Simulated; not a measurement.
## Na on Zr(0001): change of the work function

Wanted: Δφ(θ) for Na/Zr(0001), starting from the fcc site.

Program: an electronic-structure code. Level of theory: plane-wave DFT, PBE, built-in PAW. Results are calculated unless marked as measured.

**1. The starting structure**

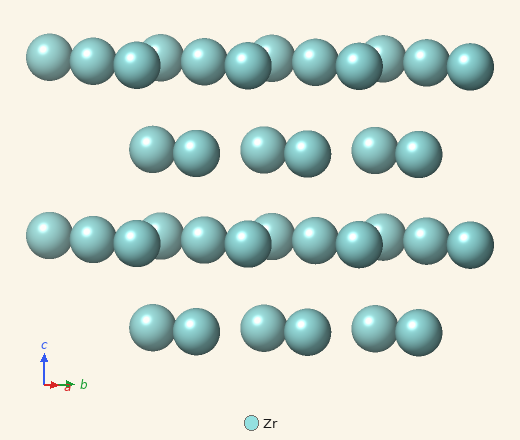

Start, viewed from the side, with the c axis up; zirconium light teal. 2×3×1 cells are drawn. Some periodic images of atoms are drawn too.

The cell holds 4 atoms: 4 Zr. Cell: a = 3.230 Å, b = 3.230 Å, c = 25.718 Å, α = 90.0°, β = 90.0°, γ = 60.0°. Vacuum lies along c.

Coordinates:

```cif
data_structure
_symmetry_space_group_name_H-M 'P 1'
_symmetry_Int_Tables_number 1
_cell_length_a 3.2300
_cell_length_b 3.2300
_cell_length_c 25.7181
_cell_angle_alpha 90.000
_cell_angle_beta 90.000
_cell_angle_gamma 60.000
_cell_volume 232.37
loop_
_atom_site_label
_atom_site_type_symbol
_atom_site_fract_x
_atom_site_fract_y
_atom_site_fract_z
_atom_site_occupancy
Zr1 Zr 0.66667 0.66667 0.34995 1
Zr2 Zr 0.00000 0.00000 0.44998 1
Zr3 Zr 0.66667 0.66667 0.55002 1
Zr4 Zr 0.00000 0.00000 0.65005 1
```

**2. The clean slab**

The bare slab comes first, as the zero from which every change is counted. The two lowest layers are held at bulk places and the upper ones relax. The dipole correction removes the false field that a one-sided slab makes across the periodic vacuum, so each face gets a flat vacuum level of its own.

The input, input.yaml:

```yaml
crystal:
  lattice:
    - [3.23, 0.0, 0.0]
    - [1.615, 2.7972620542, 0.0]
    - [0.0, 0.0, 25.718085]
  atoms:
    - { symbol: Zr, position: [0.6666666667, 0.6666666667, 0.3499482951] }
    - { symbol: Zr, position: [0.0, 0.0, 0.449982765] }
    - { symbol: Zr, position: [0.6666666667, 0.6666666667, 0.550017235] }
    - { symbol: Zr, position: [0.0, 0.0, 0.6500517049] }
kpoints:
  mp_grid: { grid: [12, 12, 1] }
hamiltonian:
  xc: pbe
scf:
  occupations: { method: fermi_dirac, width: 0.1 }
  convergence: { dr2_threshold: 1.0e-08 }
efield:
  axis: 3
  dipole_correction: true
  ramp_position: 0.97
  ramp_width: 0.06
relax:
  f_tol: 0.02
  max_steps: 60
  constraints: [{ sites: [0, 1] }]
output:
  write_potential: true
  write_density: true
  volumetric_format: npy
```

Started as:

```
$ dft run input.yaml --threads 4 --pin off --max-ram 16384MiB --backend cpu --events-out ev --progress --plain --runs-dir out
```

Numbers of over 12 decimals in the logs are rounded to 6 here.

What it wrote:

```text
Engine: dft, aarch64-unknown-linux-gnu
Pseudopotentials: kind: paw
Pseudopotential: Zr, paw, valence charge 12, recommended cutoff 420 eV (normal), Zr.paw
Functional definition: PBE
  parameter kappa = 0.804
  parameter beta = 0.066725
  exchange = pbe_x(kappa = kappa, mu = beta*pi^2/3)
  correlation = pbe_c(beta = beta)
Crystal: 4 atoms, lattice volume = 232.367 Å³
Basis set: ecut = 420 eV, 4609 PW (Γ), exchange–correlation on 48×48×360 points (8 copies of the dense FFT grid, shifted against one another)
Bands: 29, of which v1, the nominal top of the filled ones, is band 24 counted from 1 (23 counted from 0)
Symmetry: 6 space group operations
k-points: 19 of 144 (time reversal used)
Non-local potential: Zr, projectors of the file, l = 0: 3, l = 1: 2, l = 2: 2, l = 3: 2
PAW form: soft (Blöchl's): semilocal exchange-correlation on the pseudo side does not see the compensation charge
PAW one-centre angular grid: Zr, 590 points (default); XC on 64 Gauss nodes
Initial density: superposition of atomic densities (neutral atoms: chi_scale 0, normalization atom), corrected by the library's trained network
Initial wavefunctions: pseudopotential atomic-orbital guess
Functional: x = pbe(κ = 0.804, μ = 0.219515), c = pbe(β = 0.066725)
SCF iter   1: F=—  HF=-16733.557492 eV  |F-HF|=—  |Δ(HF+E_count)|=         —  Δρ=4.44e-3  dr2=5.33e-1  ethr=1.77e-3  p=-0.000 e·Å  D=-3.08e-14 V/Å  ΔV_dip=0.00 eV  dr2_dipole=1.07e-7  V_vac-E_F(+/−)=4.13/4.13 eV  ⟨swp⟩=5.6  Hψ=5350  notcnv=0
efield: sawtooth ramp at fractional position 0.9700 (set: `efield.ramp_position`, or a place that a band, a saddle search or an elastic batch's reference lends), width 0.0600; the density the first Hamiltonian is built on has a dipole p = -0.000 e·Å; the dipole correction subtracts the counter field D = -3.08e-14 V/Å, which shifts the + side's vacuum level by +0.00 eV against the − side's; the planar-averaged density in the ramp window peaks in size at 2.6e-5 e/Å³
automatic band count: the SCF goes on with 34 bands, as 29 were too few: the levels above may hold too much charge
preconditioner: auto → LDOS  [metal: Δε(μ)=0.039 eV  Ē_g=3.166 eV  σ=0.100 eV  W_gap=0.10  n_scr=16 (ndim 8)  ℏωp=9.7 eV  f_vac=0.521  D(μ)=7.16/eV (n_scr^D=48)  β→1.0]
SCF iter   2: F=—  HF=-16733.547518 eV  |F-HF|=—  |Δ(HF+E_count)|=   9.97e-3  Δρ=1.07e-3  dr2=7.25e-3  ethr=1.11e-3  p=0.000 e·Å  D=1.44e-5 V/Å  ΔV_dip=-0.00 eV  dr2_dipole=5.05e-9  V_vac-E_F(+/−)=4.15/4.15 eV  ⟨swp⟩=1.6  Hψ=814  notcnv=0
SCF iter   3: F=—  HF=-16733.548011 eV  |F-HF|=—  |Δ(HF+E_count)|=   4.93e-4  Δρ=4.15e-4  dr2=2.47e-3  ethr=1.51e-5  p=0.000 e·Å  D=3.77e-6 V/Å  ΔV_dip=-0.00 eV  dr2_dipole=2.22e-8  V_vac-E_F(+/−)=4.17/4.17 eV  ⟨swp⟩=2.7  Hψ=1033  notcnv=0
SCF iter   4: F=—  HF=-16733.548012 eV  |F-HF|=—  |Δ(HF+E_count)|=   1.52e-6  Δρ=1.52e-4  dr2=1.70e-4  ethr=5.15e-6  p=0.000 e·Å  D=2.33e-6 V/Å  ΔV_dip=-0.00 eV  dr2_dipole=5.95e-9  V_vac-E_F(+/−)=4.17/4.17 eV  ⟨swp⟩=1.5  Hψ=817  notcnv=0
SCF iter   5: F=—  HF=-16733.548028 eV  |F-HF|=—  |Δ(HF+E_count)|=   1.60e-5  Δρ=4.96e-5  dr2=8.65e-6  ethr=3.55e-7  p=0.000 e·Å  D=5.99e-7 V/Å  ΔV_dip=-0.00 eV  dr2_dipole=1.25e-10  V_vac-E_F(+/−)=4.18/4.18 eV  ⟨swp⟩=2.2  Hψ=881  notcnv=0
SCF iter   6: F=—  HF=-16733.547888 eV  |F-HF|=—  |Δ(HF+E_count)|=   1.41e-4  Δρ=1.68e-5  dr2=1.31e-6  ethr=1.80e-8  p=0.000 e·Å  D=4.17e-7 V/Å  ΔV_dip=-0.00 eV  dr2_dipole=6.41e-11  V_vac-E_F(+/−)=4.18/4.18 eV  ⟨swp⟩=2.1  Hψ=956  notcnv=0
SCF iter   7: F=—  HF=-16733.547888 eV  |F-HF|=—  |Δ(HF+E_count)|=   6.91e-7  Δρ=5.91e-6  dr2=1.27e-7  ethr=2.73e-9  p=0.000 e·Å  D=1.54e-7 V/Å  ΔV_dip=-0.00 eV  dr2_dipole=2.77e-11  V_vac-E_F(+/−)=4.18/4.18 eV  ⟨swp⟩=2.0  Hψ=906  notcnv=0
SCF iter   8: F=-16733.547888 eV  HF=-16733.547888 eV  |F-HF|=4.81e-8  |Δ(HF+E_count)|=   6.78e-8  Δρ=1.61e-6  dr2=6.81e-9  ethr=2.08e-11  p=0.000 e·Å  D=8.39e-8 V/Å  ΔV_dip=-0.00 eV  dr2_dipole=3.85e-12  V_vac-E_F(+/−)=4.18/4.18 eV  ⟨swp⟩=7.9  Hψ=4633  notcnv=0
SCF 1 converged in 8 iterations: F = -16733.547888 eV  dr2 = 6.81e-9
  greatest PAW one-centre occupation: 0.996 electrons in one spin orbital (limit 2), on the Zr atom at site 0 (counted from 0), in its partial waves of l = 0
relax step   1: F+E_penalty+E_count = -16733.54788850 eV  Δ(F+E_penalty+E_count) = +0.000e0 eV  max|allowed force component| = 6.086e-1 eV/Å  Δτ_max = 0.0000 Å  (8 SCF iters, accepted)
Bands: 34, of which v1, the nominal top of the filled ones, is band 24 counted from 1 (23 counted from 0)
Initial density: handed on by an earlier stage of this run
Initial wavefunctions: those handed on with the density
SCF iter   1: F=—  HF=-16733.682250 eV  |F-HF|=—  |Δ(HF+E_count)|=         —  Δρ=8.16e-3  dr2=2.95e0  ethr=3.10e-3  p=0.000 e·Å  D=2.63e-8 V/Å  ΔV_dip=-0.00 eV  dr2_dipole=4.96e-1  V_vac-E_F(+/−)=4.17/4.17 eV  ⟨swp⟩=3.9  Hψ=1617  notcnv=1
efield: sawtooth ramp at fractional position 0.9700 (set: `efield.ramp_position`, or a place that a band, a saddle search or an elastic batch's reference lends), width 0.0600; the density the first Hamiltonian is built on has a dipole p = 0.000 e·Å; the dipole correction subtracts the counter field D = 2.63e-8 V/Å, which shifts the + side's vacuum level by -0.00 eV against the − side's; the planar-averaged density in the ramp window peaks in size at 6.6e-7 e/Å³
preconditioner: auto → LDOS  [metal: Δε(μ)=0.013 eV  Ē_g=3.209 eV  σ=0.100 eV  W_gap=0.03  n_scr=16 (ndim 8)  ℏωp=9.7 eV  f_vac=0.523  D(μ)=6.61/eV (n_scr^D=36)  β→1.0]
SCF iter   2: F=—  HF=-16733.583618 eV  |F-HF|=—  |Δ(HF+E_count)|=   9.86e-2  Δρ=3.85e-3  dr2=1.51e-1  ethr=3.10e-3  p=0.006 e·Å  D=4.52e-3 V/Å  ΔV_dip=-0.12 eV  dr2_dipole=7.53e-3  V_vac-E_F(+/−)=4.08/4.19 eV  ⟨swp⟩=2.1  Hψ=1007  notcnv=0
SCF iter   3: F=—  HF=-16733.575182 eV  |F-HF|=—  |Δ(HF+E_count)|=   8.44e-3  Δρ=1.72e-3  dr2=3.30e-2  ethr=3.14e-4  p=0.002 e·Å  D=1.91e-3 V/Å  ΔV_dip=-0.05 eV  dr2_dipole=1.60e-3  V_vac-E_F(+/−)=4.14/4.19 eV  ⟨swp⟩=2.1  Hψ=1085  notcnv=0
SCF iter   4: F=—  HF=-16733.570450 eV  |F-HF|=—  |Δ(HF+E_count)|=   4.73e-3  Δρ=3.20e-4  dr2=1.62e-3  ethr=6.87e-5  p=0.003 e·Å  D=2.32e-3 V/Å  ΔV_dip=-0.06 eV  dr2_dipole=6.30e-4  V_vac-E_F(+/−)=4.12/4.18 eV  ⟨swp⟩=2.2  Hψ=884  notcnv=0
SCF iter   5: F=—  HF=-16733.570491 eV  |F-HF|=—  |Δ(HF+E_count)|=   4.15e-5  Δρ=8.70e-5  dr2=4.19e-5  ethr=3.38e-6  p=0.003 e·Å  D=2.22e-3 V/Å  ΔV_dip=-0.06 eV  dr2_dipole=8.73e-12  V_vac-E_F(+/−)=4.13/4.18 eV  ⟨swp⟩=1.8  Hψ=842  notcnv=0
[...]
SCF iter   2: F=—  HF=-16733.588226 eV  |F-HF|=—  |Δ(HF+E_count)|=   1.75e-2  Δρ=1.52e-3  dr2=1.85e-2  ethr=1.00e-3  p=0.000 e·Å  D=1.96e-4 V/Å  ΔV_dip=-0.01 eV  dr2_dipole=1.41e-3  V_vac-E_F(+/−)=4.18/4.18 eV  ⟨swp⟩=2.1  Hψ=746  notcnv=0
SCF iter   3: F=—  HF=-16733.587671 eV  |F-HF|=—  |Δ(HF+E_count)|=   5.55e-4  Δρ=9.07e-4  dr2=7.70e-3  ethr=3.86e-5  p=0.002 e·Å  D=1.21e-3 V/Å  ΔV_dip=-0.03 eV  dr2_dipole=1.55e-4  V_vac-E_F(+/−)=4.15/4.18 eV  ⟨swp⟩=2.0  Hψ=1095  notcnv=0
SCF iter   4: F=—  HF=-16733.586446 eV  |F-HF|=—  |Δ(HF+E_count)|=   1.23e-3  Δρ=2.74e-4  dr2=8.39e-4  ethr=1.60e-5  p=0.001 e·Å  D=8.17e-4 V/Å  ΔV_dip=-0.02 eV  dr2_dipole=2.72e-5  V_vac-E_F(+/−)=4.16/4.18 eV  ⟨swp⟩=2.4  Hψ=905  notcnv=0
SCF iter   5: F=—  HF=-16733.586352 eV  |F-HF|=—  |Δ(HF+E_count)|=   9.43e-5  Δρ=8.20e-5  dr2=6.18e-5  ethr=1.75e-6  p=0.001 e·Å  D=5.20e-4 V/Å  ΔV_dip=-0.01 eV  dr2_dipole=1.67e-7  V_vac-E_F(+/−)=4.17/4.18 eV  ⟨swp⟩=2.2  Hψ=858  notcnv=0
SCF iter   6: F=—  HF=-16733.586339 eV  |F-HF|=—  |Δ(HF+E_count)|=   1.30e-5  Δρ=1.74e-5  dr2=2.75e-6  ethr=1.29e-7  p=0.001 e·Å  D=4.48e-4 V/Å  ΔV_dip=-0.01 eV  dr2_dipole=4.52e-8  V_vac-E_F(+/−)=4.17/4.18 eV  ⟨swp⟩=2.4  Hψ=943  notcnv=0
SCF iter   7: F=—  HF=-16733.586204 eV  |F-HF|=—  |Δ(HF+E_count)|=   1.35e-4  Δρ=3.61e-6  dr2=7.09e-8  ethr=5.73e-9  p=0.001 e·Å  D=4.12e-4 V/Å  ΔV_dip=-0.01 eV  dr2_dipole=1.38e-8  V_vac-E_F(+/−)=4.17/4.18 eV  ⟨swp⟩=2.2  Hψ=939  notcnv=0
SCF iter   8: F=-16733.586204 eV  HF=-16733.586204 eV  |F-HF|=4.09e-9  |Δ(HF+E_count)|=   3.16e-8  Δρ=1.22e-6  dr2=9.28e-9  ethr=2.08e-11  p=0.001 e·Å  D=4.07e-4 V/Å  ΔV_dip=-0.01 eV  dr2_dipole=1.17e-9  V_vac-E_F(+/−)=4.17/4.18 eV  ⟨swp⟩=9.7  Hψ=4356  notcnv=0
SCF 3 converged in 8 iterations: F = -16733.586204 eV  dr2 = 9.28e-9
relax step   3: F+E_penalty+E_count = -16733.58620364 eV  Δ(F+E_penalty+E_count) = -1.585e-2 eV  max|allowed force component| = 5.321e-2 eV/Å  Δτ_max = 0.0631 Å  (8 SCF iters, accepted)
SCF iter   1: F=—  HF=-16733.587053 eV  |F-HF|=—  |Δ(HF+E_count)|=         —  Δρ=4.83e-4  dr2=5.16e-3  ethr=3.16e-4  p=0.001 e·Å  D=4.07e-4 V/Å  ΔV_dip=-0.01 eV  dr2_dipole=1.05e-5  V_vac-E_F(+/−)=4.17/4.18 eV  ⟨swp⟩=2.0  Hψ=1029  notcnv=0
efield: sawtooth ramp at fractional position 0.9700 (set: `efield.ramp_position`, or a place that a band, a saddle search or an elastic batch's reference lends), width 0.0600; the density the first Hamiltonian is built on has a dipole p = 0.001 e·Å; the dipole correction subtracts the counter field D = 4.07e-4 V/Å, which shifts the + side's vacuum level by -0.01 eV against the − side's; the planar-averaged density in the ramp window peaks in size at 5.7e-7 e/Å³
preconditioner: auto → LDOS  [metal: Δε(μ)=0.004 eV  Ē_g=3.183 eV  σ=0.100 eV  W_gap=0.01  n_scr=16 (ndim 8)  ℏωp=9.7 eV  f_vac=0.522  D(μ)=6.82/eV (n_scr^D=48)  β→1.0]
SCF iter   2: F=—  HF=-16733.586760 eV  |F-HF|=—  |Δ(HF+E_count)|=   2.92e-4  Δρ=2.72e-4  dr2=1.00e-3  ethr=1.08e-5  p=0.001 e·Å  D=9.51e-4 V/Å  ΔV_dip=-0.02 eV  dr2_dipole=2.26e-5  V_vac-E_F(+/−)=4.15/4.18 eV  ⟨swp⟩=2.1  Hψ=911  notcnv=0
SCF iter   3: F=—  HF=-16733.586702 eV  |F-HF|=—  |Δ(HF+E_count)|=   5.86e-5  Δρ=8.73e-5  dr2=6.36e-5  ethr=2.09e-6  p=0.001 e·Å  D=6.71e-4 V/Å  ΔV_dip=-0.02 eV  dr2_dipole=7.28e-7  V_vac-E_F(+/−)=4.16/4.18 eV  ⟨swp⟩=2.1  Hψ=839  notcnv=0
SCF iter   4: F=—  HF=-16733.586682 eV  |F-HF|=—  |Δ(HF+E_count)|=   1.96e-5  Δρ=2.43e-5  dr2=2.38e-6  ethr=1.32e-7  p=0.001 e·Å  D=6.62e-4 V/Å  ΔV_dip=-0.02 eV  dr2_dipole=5.94e-9  V_vac-E_F(+/−)=4.16/4.18 eV  ⟨swp⟩=2.1  Hψ=1056  notcnv=0
SCF iter   5: F=—  HF=-16733.586552 eV  |F-HF|=—  |Δ(HF+E_count)|=   1.30e-4  Δρ=6.36e-6  dr2=2.66e-7  ethr=4.97e-9  p=0.001 e·Å  D=6.28e-4 V/Å  ΔV_dip=-0.02 eV  dr2_dipole=1.02e-11  V_vac-E_F(+/−)=4.16/4.18 eV  ⟨swp⟩=2.1  Hψ=870  notcnv=0
SCF iter   6: F=—  HF=-16733.586552 eV  |F-HF|=—  |Δ(HF+E_count)|=   9.85e-8  Δρ=2.51e-6  dr2=6.71e-8  ethr=5.53e-10  p=0.001 e·Å  D=6.03e-4 V/Å  ΔV_dip=-0.02 eV  dr2_dipole=4.48e-9  V_vac-E_F(+/−)=4.16/4.18 eV  ⟨swp⟩=2.4  Hψ=942  notcnv=0
SCF iter   7: F=-16733.586552 eV  HF=-16733.586552 eV  |F-HF|=1.46e-9  |Δ(HF+E_count)|=   6.63e-9  Δρ=9.70e-7  dr2=6.97e-9  ethr=2.08e-11  p=0.001 e·Å  D=5.86e-4 V/Å  ΔV_dip=-0.02 eV  dr2_dipole=4.64e-10  V_vac-E_F(+/−)=4.16/4.18 eV  ⟨swp⟩=6.9  Hψ=4304  notcnv=0
SCF 4 converged in 7 iterations: F = -16733.586552 eV  dr2 = 6.97e-9
relax step   4: F+E_penalty+E_count = -16733.58655243 eV  Δ(F+E_penalty+E_count) = -3.488e-4 eV  max|allowed force component| = 8.148e-3 eV/Å  Δτ_max = 0.0117 Å  (7 SCF iters, accepted)
NSCF: frozen V_eff on 19 k-points
the band table was solved once a step of the walk had ended and its energy, with any forces and stress, was formed, with the checks that follow a solve (2926 applications of the Hamiltonian). They found nothing against the state; the energy, forces and stress were not computed again (output.eigenvalues in the input reference)
WARN: The input density's exchange-correlation potential varies sharply where the density is thin. Do not read a vacuum level from v_tot or v_xc, or from such a field of the output density. On a cell that repeats whose density bears no net charge and no dipole along the vacuum's axis use v_es (v_loc + v_h of the components); under efield.dipole_correction with no amplitude use v_es + v_field, which holds any external [...]
SCF converged after 7 iterations
Free energy (F): -16733.586552 eV
Harris-Foulkes:  -16733.586552 eV  (|F-HF|=1.46e-9)
Internal energy: -16733.365929 eV  (E = F + TS)
E sigma→0 (E₀):  -16733.476241 eV
Entropy (-TS):   -0.220623 eV (-55.156 meV/atom)
Fermi energy:    3.221640 eV
Dipole field:    D = 0.000559 V/Å  (p = 0.000718 e·Å, saw-weighted, corrected)
Work function:   Φ+ = 4.1653 eV   Φ− = 4.1797 eV
Levels:          The Fermi level and band energies are counted from a zero that moves with the ramp; work functions are not
--- Per-component energies (eV) ---
  E_band       = -903.791514
  E_kinetic    = 1326.002279
  E_local      = -39066.160198  (includes V_loc(G=0)·N_el)
  E_nonlocal   = 323.579393
  E_hartree    = 18796.930185
  E_xc         = -642.831300
  E_vxc        = -758.598660  (∫ρ·V_xc dr)
  E_paw        = -11816.668412  (= ΣΔE_a)
  E_vpaw       = -322.475559  (= ΣTr[D̂ρ^β])
  E_aug_tail   = 0.000098  (compensation charges beyond the density's cutoff)
  E_efield     = 0.000000  (sawtooth field / dipole correction)
  E_vefield    = -0.000443  (∫n·V_field dr)
  E_ewald      = 14345.782025
  E_smearing   = -0.220623  (= −TS)
  E_closure    = 0.000000  (closes the sum)
  Σ components = -16733.586552   (vs F -16733.586552, Δ=0.00e0)
--- Forces (eV/Å), atoms counted from 1 ---
  atom   1  Zr     0.00000000    -0.00000000     0.45026778
  atom   2  Zr    -0.00000000     0.00000000    -0.44766616
  atom   3  Zr     0.00000000    -0.00000000    -0.00814794
  atom   4  Zr     0.00000000     0.00000000     0.00554617
  max |Σ_I F_I| component: 1.43e-7 eV/Å
--- Band table (eV; the first three rows and the last of 19) ---
  k-point 0: bands = [... 20 lower, 2.9732, 3.2750, 3.7893, 3.8564, 3.9939, 3.9939, 4.0865, 4.0865, ... 6 higher]
  k-point 1: bands = [... 20 lower, 2.8778, 3.2564, 3.5627, 3.6203, 3.8534, 3.9788, 4.1411, 4.2093, ... 6 higher]
  k-point 2: bands = [... 20 lower, 2.5727, 2.9194, 3.0801, 3.3553, 3.5026, 3.6525, 4.0458, 4.2786, ... 6 higher]
  k-point 18: bands = [... 20 lower, 2.1808, 2.4031, 2.4729, 3.2680, 3.2803, 3.3333, 3.3858, 3.4952, ... 6 higher]
--- Relaxed structure (4 steps of the walk, 4 accepted, 0 SCFs on fresh bases) ---
  F+E_penalty+E_count = -16733.58655243 eV   max|allowed force component| = 8.148e-3 eV/Å
  atoms:
    - { symbol: Zr, position: [0.666667, 0.666667, 0.3499482951] }
    - { symbol: Zr, position: [0.0, 0.0, 0.449982765] }
    - { symbol: Zr, position: [0.666667, 0.666667, 0.553889] }
    - { symbol: Zr, position: [-1.312544850788687e-18, -4.428137159959304e-19, 0.648750] }
```

It took 13 s on 4 threads of Arm Neoverse V1, shared host; peak memory 0.58 GiB.

Step by step:

```tsv
step	energy less that of the first step (eV)	largest force component (eV/Å)
1	0.0000	0.6086
2	-0.0225	0.4689
3	-0.0383	0.0532
4	-0.0387	0.0081
```

The run keeps the 6 symmetry operations that it works with, so distortions that break them were not tested.

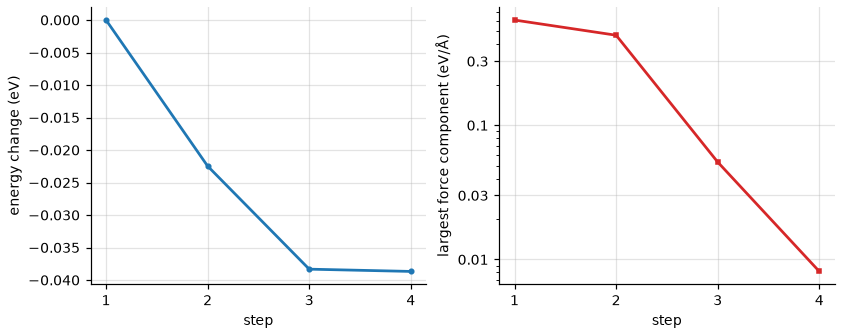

Energy and largest force along the relaxation.

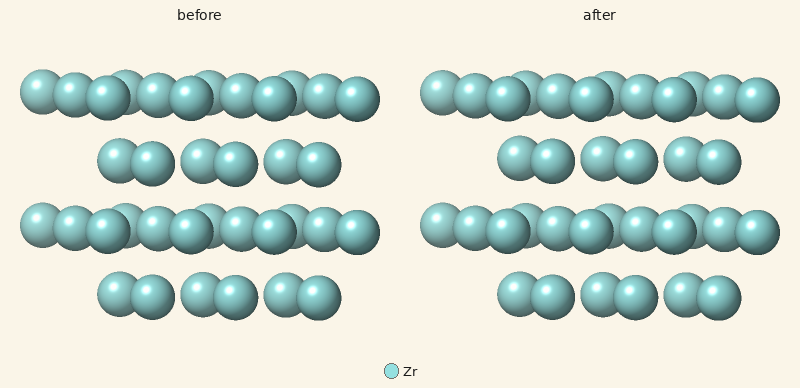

Before and after, at one scale.

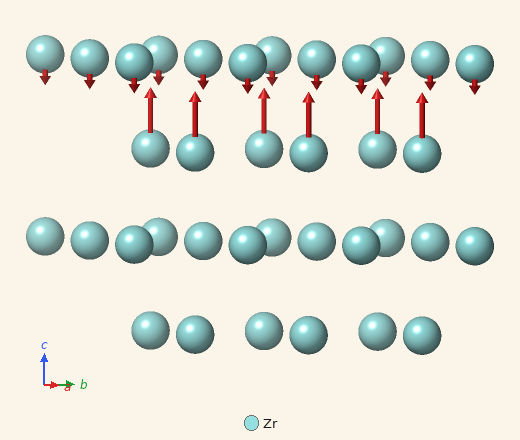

Displacements in the relaxation, exaggerated; the longest in the cell stands for 0.10 Å. 2×3×1 cells are drawn. Some periodic images of atoms are drawn too.

The atoms that moved most (Å):

```tsv
atom	dx	dy	dz	length
Zr3	0.000	0.000	0.100	0.100
Zr4	0.000	0.000	-0.033	0.033
```

Final coordinates:

```cif
data_structure
_symmetry_space_group_name_H-M 'P 1'
_symmetry_Int_Tables_number 1
_cell_length_a 3.2300
_cell_length_b 3.2300
_cell_length_c 25.7181
_cell_angle_alpha 90.000
_cell_angle_beta 90.000
_cell_angle_gamma 60.000
_cell_volume 232.37
loop_
_atom_site_label
_atom_site_type_symbol
_atom_site_fract_x
_atom_site_fract_y
_atom_site_fract_z
_atom_site_occupancy
Zr1 Zr 0.66667 0.66667 0.34995 1
Zr2 Zr 0.00000 0.00000 0.44998 1
Zr3 Zr 0.66667 0.66667 0.55389 1
Zr4 Zr 0.00000 0.00000 0.64875 1
```

Numbers from this step:

| Property | Result |
| --- | --- |
| energy at zero smearing | -16733.4762 eV |
| work function, upper face | 4.165 eV |
| dipole along the normal | 7.18e-4 e·Å |

Running mean over 2.573 Å of the planar mean; the ramp of the sawtooth is left out. Electron's electrostatic potential energy less the Fermi level against z:

```tsv
z (Å)	electron's electrostatic potential energy less the Fermi level (eV)
4	4.18
6	3.92
8	-5.14
10	-8.32
12	-8.16
14	-8.25
16	-9.04
18	-2.56
20	4.03
22	4.16
```

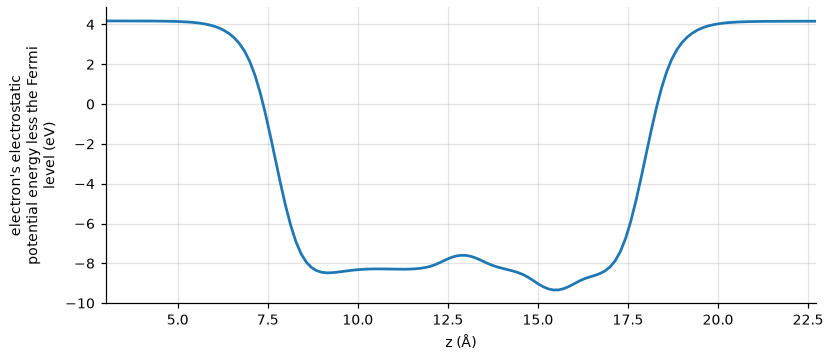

Electron's electrostatic potential energy less the Fermi level, plotted against z.

The relaxation took 4 steps and lowered the energy by 0.039 eV; the largest force on the free atoms ends at 0.0081 eV/Å.

The work function of the upper face is 4.17 eV.

[end of part 1 of 4]

[Logs are printed without paths, hosts, clocks, repeated set-up lines and the standing remarks that a program may print on its own settings, such as how far it seeks lower states.]

[Hosts, paths, dates, database ids (printed as entryN), source tags and the programs' standing remarks are cut or masked in the printed files.]

[Maps of the electrostatic potential energy from the program leave out the sawtooth potential of an applied field or a dipole correction, so their vacuum need not be flat; planar profiles and work functions include it.]
